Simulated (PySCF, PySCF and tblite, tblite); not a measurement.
# (CH3CH2)2CF2 (C5H10F2): conformers and averaged spectra

Aim: find the conformers of (CH3CH2)2CF2 (C5H10F2) (`CCC(F)(F)CC`), weigh them, and average their properties.

Computed with tblite 0.8.0 (tight binding) and PySCF 2.14.0 (DFT, with response routines of our own); each step states its level. Atoms count from 0 throughout.

## 1. The molecule as given

17 atoms, charge 0, multiplicity 1; geometry from: MMFF94s geometry.

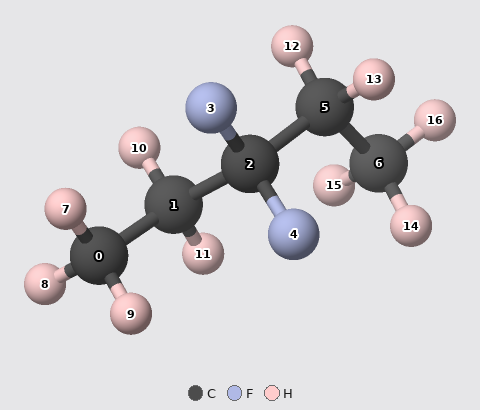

The starting geometry (carbon dark grey, fluorine light blue, hydrogen pink), atoms numbered.

## 2. GFN2-xTB relaxation, conformer 1

Job settings and geometry (Å):

```
{"job": {"xc": "GFN2-xTB", "basis": "xTB", "kind": "relax"}, "charge": 0, "multiplicity": 1}
C      2.370200     0.447600     0.056100
C      0.950200     0.077000    -0.397000
C      0.078600    -0.299400     0.800600
F      0.664900    -1.289300     1.492500
F     -0.023100     0.762300     1.649600
C     -1.339500    -0.757900     0.421200
C     -2.156200     0.297300    -0.307100
H      2.855700    -0.377900     0.577100
H      2.978500     0.712200    -0.809900
H      2.338500     1.309600     0.738000
H      1.018700    -0.776300    -1.080900
H      0.526700     0.920100    -0.928600
H     -1.281800    -1.666800    -0.173200
H     -1.857800    -1.034900     1.342000
H     -2.210300     1.232300     0.274400
H     -1.741600     0.519500    -1.276800
H     -3.178600    -0.063400    -0.449300
```

Started as:

```sh
> OMP_NUM_THREADS=1 python ens_run.py task.json out
```

This one command runs the whole study; its stages follow in the order run.

Log:

```text
step      E/eV     max force
  0    -688.07788    1.331
  1    -688.11349    0.250
  2    -688.11864    0.162
  3    -688.12138    0.107
  4    -688.12269    0.091
  5    -688.12362    0.072
  6    -688.12415    0.064
  7    -688.12463    0.050
  8    -688.12494    0.036
  9    -688.12494    0.036
 10    -688.12505    0.023
 11    -688.12516    0.021
 12    -688.12521    0.025
 13    -688.12532    0.024
 14    -688.12538    0.023
 15    -688.12544    0.025
 16    -688.12551    0.021
 17    -688.12560    0.022
 18    -688.12566    0.019
 19    -688.12570    0.018
 20    -688.12573    0.017
 21    -688.12576    0.015
 22    -688.12579    0.016
 23    -688.12583    0.013
 24    -688.12587    0.016
 25    -688.12590    0.015
 26    -688.12594    0.016
 27    -688.12597    0.015
 28    -688.12600    0.012
 29    -688.12603    0.012
 30    -688.12605    0.012
 31    -688.12607    0.010
 32    -688.12609    0.010
 33    -688.12611    0.012
 34    -688.12612    0.012
 35    -688.12614    0.011
 36    -688.12615    0.008
 37    -688.12616    0.007
 38    -688.12617    0.008
 39    -688.12618    0.008
 40    -688.12619    0.007
 41    -688.12620    0.007
 42    -688.12620    0.008
 43    -688.12621    0.007
 44    -688.12622    0.008
 45    -688.12623    0.008
 46    -688.12624    0.006
 47    -688.12624    0.006
 48    -688.12625    0.006
 49    -688.12625    0.006
 50    -688.12626    0.005
 51    -688.12626    0.004
 52    -688.12627    0.004
```

The energy fell by 0.048 eV, and the atoms moved 0.03 Å (root mean square).

**GFN2-xTB relaxation, conformer 2**

Job settings and geometry (Å):

```
{"job": {"xc": "GFN2-xTB", "basis": "xTB", "kind": "relax"}, "charge": 0, "multiplicity": 1}
C      1.773500     0.693000     0.567700
C      1.061600    -0.644200     0.436600
C      0.143700    -0.751400    -0.752200
F      0.877400    -0.636300    -1.900300
F     -0.403300    -2.001200    -0.768900
C     -1.003900     0.267700    -0.835600
C     -1.932900     0.236600     0.361400
H      2.489600     0.676900     1.398500
H      2.316000     0.937800    -0.346600
H      1.047700     1.499000     0.777000
H      0.519100    -0.874700     1.368600
H      1.828700    -1.431100     0.352100
H     -0.601500     1.280200    -0.954200
H     -1.582000     0.056800    -1.737800
H     -1.424500     0.549200     1.283700
H     -2.774500     0.921100     0.220100
H     -2.341700    -0.767000     0.519900
```

Log:

```text
step      E/eV     max force
  0    -688.08683    1.267
  1    -688.12551    0.290
  2    -688.13273    0.162
  3    -688.13677    0.112
  4    -688.13854    0.099
  5    -688.13970    0.075
  6    -688.14028    0.071
  7    -688.14085    0.060
  8    -688.14120    0.041
  9    -688.14137    0.025
 10    -688.14137    0.025
 11    -688.14141    0.018
 12    -688.14155    0.024
 13    -688.14160    0.023
 14    -688.14170    0.019
 15    -688.14177    0.022
 16    -688.14191    0.029
 17    -688.14205    0.031
 18    -688.14220    0.025
 19    -688.14233    0.028
 20    -688.14243    0.024
 21    -688.14250    0.020
 22    -688.14256    0.018
 23    -688.14261    0.020
 24    -688.14266    0.019
 25    -688.14271    0.015
 26    -688.14274    0.012
 27    -688.14276    0.011
 28    -688.14277    0.011
 29    -688.14279    0.009
 30    -688.14281    0.011
 31    -688.14282    0.009
 32    -688.14284    0.008
 33    -688.14286    0.009
 34    -688.14287    0.011
 35    -688.14290    0.013
 36    -688.14293    0.014
 37    -688.14297    0.013
 38    -688.14301    0.014
 39    -688.14303    0.013
 40    -688.14304    0.010
 41    -688.14306    0.010
 42    -688.14308    0.010
 43    -688.14310    0.013
 44    -688.14311    0.011
 45    -688.14312    0.009
 46    -688.14313    0.009
 47    -688.14315    0.008
 48    -688.14315    0.006
 49    -688.14316    0.006
 50    -688.14316    0.005
 51    -688.14316    0.005
 52    -688.14317    0.004
 53    -688.14317    0.003
```

The energy fell by 0.056 eV, and the atoms moved 0.04 Å (root mean square).

## 3. GFN2-xTB relaxation, conformer 3

Job settings and geometry (Å):

```
{"job": {"xc": "GFN2-xTB", "basis": "xTB", "kind": "relax"}, "charge": 0, "multiplicity": 1}
C      2.517600     0.068900     0.250100
C      1.277800     0.101900    -0.659800
C     -0.000100    -0.027200     0.152000
F      0.008600    -1.171300     0.852800
F     -0.081500     0.991500     1.052500
C     -1.251600    -0.000200    -0.743200
C     -2.527800    -0.118100     0.066900
H      3.426700     0.164900    -0.344300
H      2.496000     0.898700     0.965400
H      2.559800    -0.866000     0.819100
H      1.353900    -0.731300    -1.367100
H      1.280200     1.032600    -1.214300
H     -1.284100     0.939000    -1.297700
H     -1.201800    -0.828500    -1.459800
H     -3.402100    -0.092300    -0.590800
H     -2.554600    -1.059700     0.643800
H     -2.623900     0.709300     0.784200
```

Log:

```text
step      E/eV     max force
  0    -688.06289    1.352
  1    -688.10765    0.334
  2    -688.11437    0.158
  3    -688.11606    0.091
  4    -688.11694    0.070
  5    -688.11739    0.052
  6    -688.11767    0.047
  7    -688.11794    0.042
  8    -688.11820    0.035
  9    -688.11820    0.035
 10    -688.11829    0.024
 11    -688.11838    0.020
 12    -688.11842    0.022
 13    -688.11850    0.019
 14    -688.11855    0.018
 15    -688.11861    0.016
 16    -688.11866    0.020
 17    -688.11871    0.013
 18    -688.11873    0.009
 19    -688.11874    0.007
 20    -688.11875    0.006
 21    -688.11876    0.007
 22    -688.11876    0.007
 23    -688.11877    0.006
 24    -688.11878    0.011
 25    -688.11879    0.011
 26    -688.11880    0.008
 27    -688.11881    0.007
 28    -688.11882    0.007
 29    -688.11883    0.008
 30    -688.11884    0.007
 31    -688.11885    0.005
 32    -688.11885    0.005
 33    -688.11886    0.005
 34    -688.11886    0.004
 35    -688.11886    0.004
```

The energy fell by 0.056 eV, and the atoms moved 0.02 Å (root mean square).

## 4. Shieldings, conformer 1: PBE0/pcSseg-1 in acetonitrile

Job settings and geometry (Å):

```
{"job": {"xc": "PBE0", "basis": "pcSseg-1", "solvent": "acetonitrile", "kind": "nmr", "pop": true}, "charge": 0, "multiplicity": 1}
C      2.369066     0.450714     0.060381
C      0.960709     0.082958    -0.397046
C      0.064938    -0.293731     0.779432
F      0.666602    -1.284731     1.512673
F     -0.022157     0.761617     1.647138
C     -1.342192    -0.764377     0.415139
C     -2.158308     0.297093    -0.311706
H      2.832230    -0.388710     0.573103
H      2.980949     0.718992    -0.796700
H      2.333620     1.295960     0.743395
H      0.993316    -0.768070    -1.078996
H      0.503379     0.929933    -0.908572
H     -1.246776    -1.665704    -0.192153
H     -1.838051    -1.034709     1.350249
H     -2.154081     1.227140     0.251632
H     -1.763456     0.486582    -1.306515
H     -3.186788    -0.038928    -0.412575
```

Log:

```text
coarse grid: 13808 points
cycle   1  E = -395.6389732379  dE =  6.258e-01  |g| = 7.327e-01  |ddm| = 3.357e+00
cycle   2  E = -395.5777066059  dE =  6.127e-02  |g| = 9.871e-01  |ddm| = 9.301e-01
cycle   3  E = -395.7362873348  dE = -1.586e-01  |g| = 7.218e-02  |ddm| = 5.407e-01
cycle   4  E = -395.7372200885  dE = -9.328e-04  |g| = 3.137e-02  |ddm| = 6.859e-02
cycle   5  E = -395.7374311012  dE = -2.110e-04  |g| = 3.758e-03  |ddm| = 2.393e-02
cycle   6  E = -395.7374338452  dE = -2.744e-06  |g| = 1.219e-03  |ddm| = 3.600e-03
final grid: 132968 points
cycle   7  E = -395.7938483709  dE = -5.481e-05  |g| = 9.060e-03  |ddm| = 2.919e-02
cycle   8  E = -395.7938397142  dE =  8.657e-06  |g| = 1.159e-02  |ddm| = 1.436e-02
cycle   9  E = -395.7938669758  dE = -2.726e-05  |g| = 1.044e-03  |ddm| = 7.594e-03
cycle  10  E = -395.7938671462  dE = -1.704e-07  |g| = 2.535e-04  |ddm| = 7.636e-04
cycle  11  E = -395.7938671570  dE = -1.086e-08  |g| = 4.324e-05  |ddm| = 1.556e-04
cycle  12  E = -395.7938671574  dE = -3.711e-10  |g| = 1.486e-05  |ddm| = 4.281e-05
converged SCF energy = -395.7938671574

GIAO shielding tensors (ppm)
atom      isotropic    diamagn.    paramagn.     s11        s22        s33       span
  0 C      180.081     245.463     -65.382    173.721    177.607    188.916     15.195
  1 C      155.320     251.264     -95.944    142.257    151.227    172.476     30.219
  2 C       54.506     244.861    -190.355     35.550     55.939     72.030     36.480
  3 F      302.278     476.867    -174.589    193.673    337.599    375.563    181.890
  4 F      316.266     477.811    -161.545    210.778    351.406    386.613    175.835
  5 C      151.049     249.477     -98.428    135.169    144.027    173.951     38.782
  6 C      177.294     248.404     -71.110    169.261    175.096    187.524     18.263
  7 H       30.377      28.976       1.401     25.157     29.416     36.558     11.401
  8 H       30.603      27.893       2.709     25.747     27.747     38.314     12.567
  9 H       30.503      29.269       1.233     25.338     29.519     36.651     11.313
 10 H       29.928      32.204      -2.277     24.989     29.898     34.896      9.907
 11 H       29.581      32.788      -3.208     24.111     30.644     33.986      9.875
 12 H       29.800      31.204      -1.404     25.834     28.804     34.762      8.928
 13 H       29.563      30.105      -0.542     24.934     29.109     34.645      9.711
 14 H       30.652      30.448       0.204     25.899     29.895     36.162     10.263
 15 H       30.611      30.872      -0.261     25.764     29.849     36.219     10.455
 16 H       30.525      27.914       2.610     25.741     27.501     38.332     12.591
```

It took 18 s on 1 thread of Arm Neoverse V2, shared host.

In short: HOMO -8.92 eV, LUMO 1.74 eV; dipole 2.92 D.

## 5. Shieldings, conformer 2: PBE0/pcSseg-1 in acetonitrile

Job settings and geometry (Å):

```
{"job": {"xc": "PBE0", "basis": "pcSseg-1", "solvent": "acetonitrile", "kind": "nmr", "pop": false}, "charge": 0, "multiplicity": 1}
C      1.750053     0.702669     0.578076
C      1.063143    -0.651781     0.458354
C      0.132529    -0.738994    -0.747277
F      0.879028    -0.654795    -1.895274
F     -0.402052    -2.001827    -0.788699
C     -0.997513     0.282213    -0.833989
C     -1.921024     0.246213     0.377099
H      2.497462     0.665531     1.366151
H      2.246959     0.956106    -0.355401
H      1.037931     1.487384     0.820260
H      0.481936    -0.878070     1.352551
H      1.812879    -1.436718     0.334754
H     -0.553371     1.269875    -0.960365
H     -1.564396     0.048047    -1.738021
H     -1.411269     0.590710     1.273222
H     -2.778064     0.891428     0.202996
H     -2.281231    -0.765960     0.545652
```

Log:

```text
coarse grid: 13808 points
cycle   1  E = -395.6391579078  dE =  6.266e-01  |g| = 7.339e-01  |ddm| = 3.352e+00
cycle   2  E = -395.5771641369  dE =  6.199e-02  |g| = 9.907e-01  |ddm| = 9.421e-01
cycle   3  E = -395.7363673663  dE = -1.592e-01  |g| = 7.118e-02  |ddm| = 5.500e-01
cycle   4  E = -395.7372545020  dE = -8.871e-04  |g| = 3.277e-02  |ddm| = 6.972e-02
cycle   5  E = -395.7374868655  dE = -2.324e-04  |g| = 3.533e-03  |ddm| = 2.560e-02
cycle   6  E = -395.7374892684  dE = -2.403e-06  |g| = 1.245e-03  |ddm| = 3.552e-03
final grid: 132968 points
cycle   7  E = -395.7938923091  dE = -5.980e-05  |g| = 9.386e-03  |ddm| = 3.189e-02
cycle   8  E = -395.7938821425  dE =  1.017e-05  |g| = 1.215e-02  |ddm| = 1.543e-02
cycle   9  E = -395.7939123552  dE = -3.021e-05  |g| = 1.069e-03  |ddm| = 8.170e-03
cycle  10  E = -395.7939125293  dE = -1.741e-07  |g| = 2.885e-04  |ddm| = 8.062e-04
cycle  11  E = -395.7939125435  dE = -1.427e-08  |g| = 4.799e-05  |ddm| = 1.938e-04
cycle  12  E = -395.7939125440  dE = -4.662e-10  |g| = 1.498e-05  |ddm| = 4.841e-05
converged SCF energy = -395.7939125440

GIAO shielding tensors (ppm)
atom      isotropic    diamagn.    paramagn.     s11        s22        s33       span
  0 C      177.546     248.553     -71.007    169.515    175.109    188.014     18.498
  1 C      155.491     250.848     -95.358    138.632    153.225    174.616     35.984
  2 C       52.216     244.251    -192.035     35.047     54.506     67.095     32.048
  3 F      297.526     476.349    -178.823    208.722    320.505    363.351    154.628
  4 F      297.494     476.352    -178.858    208.728    320.440    363.315    154.587
  5 C      155.484     250.847     -95.363    138.620    153.219    174.612     35.992
  6 C      177.529     248.558     -71.029    169.494    175.098    187.996     18.502
  7 H       30.527      28.389       2.138     25.758     27.389     38.433     12.675
  8 H       30.654      30.172       0.482     25.892     29.541     36.530     10.638
  9 H       30.675      31.146      -0.471     25.661     30.342     36.020     10.359
 10 H       29.622      32.030      -2.408     26.287     28.799     33.779      7.492
 11 H       29.723      30.201      -0.478     25.091     29.043     35.034      9.942
 12 H       29.619      32.022      -2.403     26.284     28.794     33.778      7.494
 13 H       29.723      30.197      -0.474     25.092     29.044     35.033      9.941
 14 H       30.674      31.148      -0.474     25.661     30.343     36.019     10.358
 15 H       30.525      28.386       2.139     25.757     27.388     38.430     12.674
 16 H       30.653      30.172       0.480     25.892     29.539     36.527     10.635
```

Wall time 16 s (1 thread of Arm Neoverse V2, shared host); peak memory 0.93 GiB.

This run: HOMO -8.91 eV, LUMO 1.66 eV; dipole 3.02 D.

(Part 1 of 4 ends here.)
